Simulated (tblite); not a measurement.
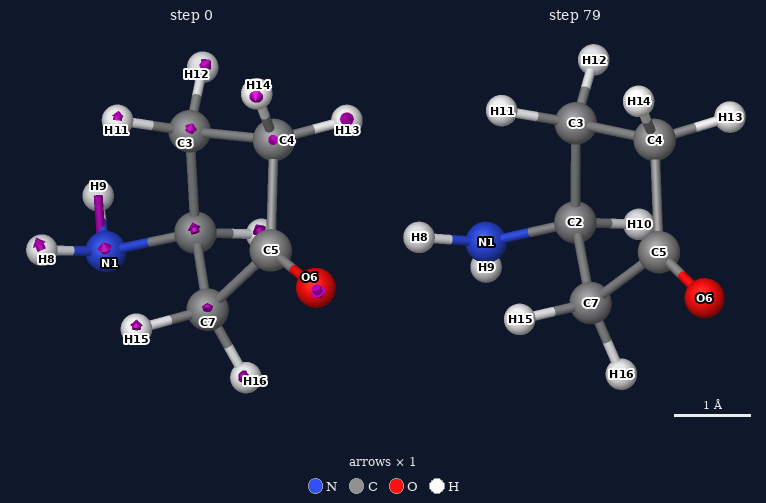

The structure of C5H9NO (charge +1, multiplicity 2) before (left) and after (right) a relaxation, at one scale. The purple arrows give the displacements, at their true length.

A ball-and-stick model, seen from a free direction.

These are results of GFN2-xTB geometry optimisation, gas phase (tblite 0.8.0), not measurements. 

**Summarise the run.**

The largest move after the best rigid fit is that of H9, 0.96 Å. By element the largest moves are H 0.96 Å, O 0.21 Å, N 0.16 Å, C 0.15 Å. Among the contacts that change: N1–C2 1.470 → 1.398 Å, C5–O6 1.224 → 1.183 Å, C3–C4 1.536 → 1.515 Å, C2–C3 1.530 → 1.550 Å. Bond angles that change, for instance: C2–N1–H9 109.8° → 121.9°, H8–N1–H9 106.4° → 117.6°, C2–N1–H8 110.9° → 120.3°. Over 79 geometry steps the energy falls by 0.511 eV.

The GFN2-xTB geometry optimisation behind this (16 atoms in its input) took 0.34 s of wall time on one thread of Arm Neoverse V2, with a peak memory of 0.18 GiB. The host was shared, so the time is rough.
